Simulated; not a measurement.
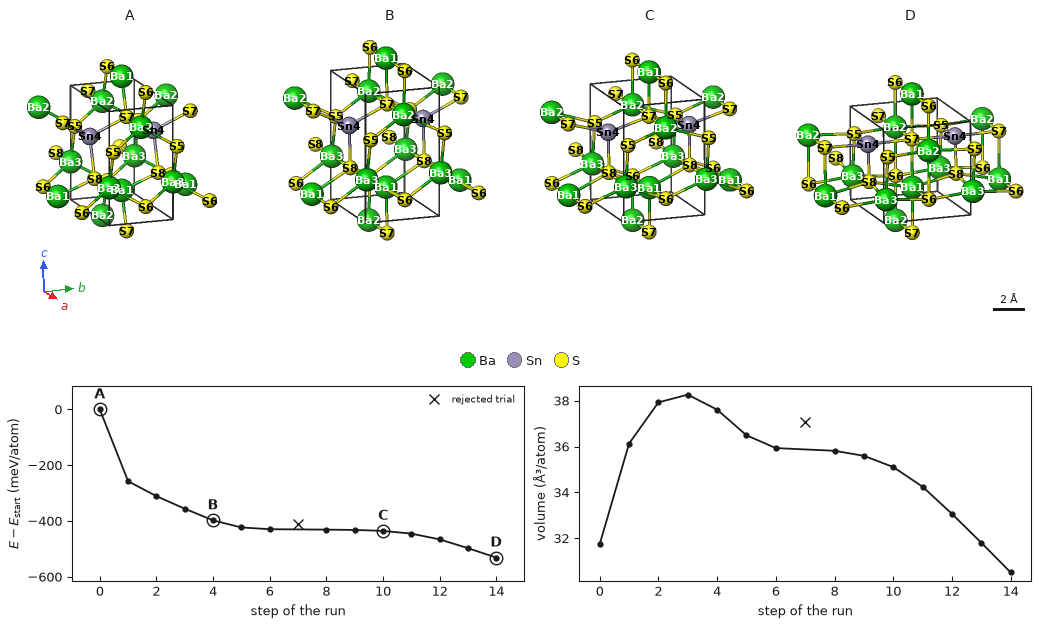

Frames of a relaxation of crystalline Ba3SnS4 (built on the Al3GaN4-6 type type), marked on the history of the run. The picture is a ball-and-stick view of the cell of the calculation, seen slightly off an axis.

Theory: DFT, PBEsol, plane waves, PAW. (plane-wave cutoff 420 eV; k-point mesh 4 × 6 × 4; occupations fermi dirac; smearing width 0.03 eV; no spin polarisation; cell and atoms relaxed; force threshold 0.01 eV/Å; at most 120 steps)

> Describe the path.

The run was cut off at its time limit before the relaxation converged, so the last structure is only a point on the way. After 13 accepted moves (14 points after the start) the energy has fallen by 531 meV per atom. The largest force component goes from 1.8 to 0.49 eV/Å. The pressure goes from 11.10 to −0.38 GPa. The line search rejected the trial step at point 7 of the run. S7 moves most relative to the cell: 0.81 Å roughly along [−1 0 −1]. Largest moves by element: S 0.81 Å, Ba 0.65 Å, Sn 0.43 Å. Cell: a 7.250 → 6.272 Å (−13.5 %), b 4.498 → 6.131 Å (+36.3 %), c 7.787 → 6.350 Å (−18.5 %), β 90.0° → 91.4°. Volume −3.9 %. Near-neighbour distances that change, for instance: Ba1–S7 5.327 → 3.259 Å, Ba2–S6 5.275 → 3.313 Å, Ba3–S5 5.242 → 3.404 Å, Ba2–S7 4.532 → 3.129 Å. New bonds form, among them: Ba1–S6 (4.51 → 3.13 Å), Ba1–S7 (5.33 → 3.26 Å), Ba2–S6 (5.28 → 3.31 Å), Ba2–S7 (4.53 → 3.13 Å). Among the angles between lasting bonds that change: Ba3–S6–Ba3 110.7° → 168.7°, S6–Ba3–S6 110.7° → 168.7°, S5–Ba2–S5 111.4° → 162.4°. The space group stays Pm (No. 6). Cost: 5.8 min on 4 threads of Intel(R) Xeon(R) Processor @ 2.50GHz (Skylake/Cascade Lake) (shared host), peak memory 0.91 GiB. From step 0 to 4: S7 moves most (0.46 Å), volume +18.5 %, energy −398 meV per atom. From step 4 to 10: Ba3 moves most (0.23 Å), volume −6.7 %, energy −37.6 meV per atom. From step 10 to 14: S7 moves most (0.35 Å), volume −13.1 %, energy −95.9 meV per atom.

```
step  E − E(0), meV/atom  largest force component, eV/Å  pressure, GPa  volume, Å³/atom      note
   0                0.00                         1.7579          11.10           31.743          
   1             -257.31                         0.5450           3.13           36.131          
   2             -310.82                         0.5233           0.59           37.928          
   3             -355.77                         0.2858          -0.62           38.265          
   4             -397.56                         0.3739          -0.81           37.610          
   5             -422.92                         0.4376          -0.08           36.493          
   6             -429.22                         0.2205           0.17           35.934          
   7             -409.93                         0.6519          -0.95           37.062  rejected
   8             -430.75                         0.0294           0.01           35.817          
   9             -431.87                         0.0821          -0.15           35.596          
  10             -435.18                         0.1510          -0.35           35.108          
  11             -445.12                         0.2788          -0.61           34.248          
  12             -465.77                         0.3524          -0.67           33.065          
  13             -497.23                         0.4594          -0.68           31.804          
  14             -531.07                         0.4927          -0.38           30.511
```
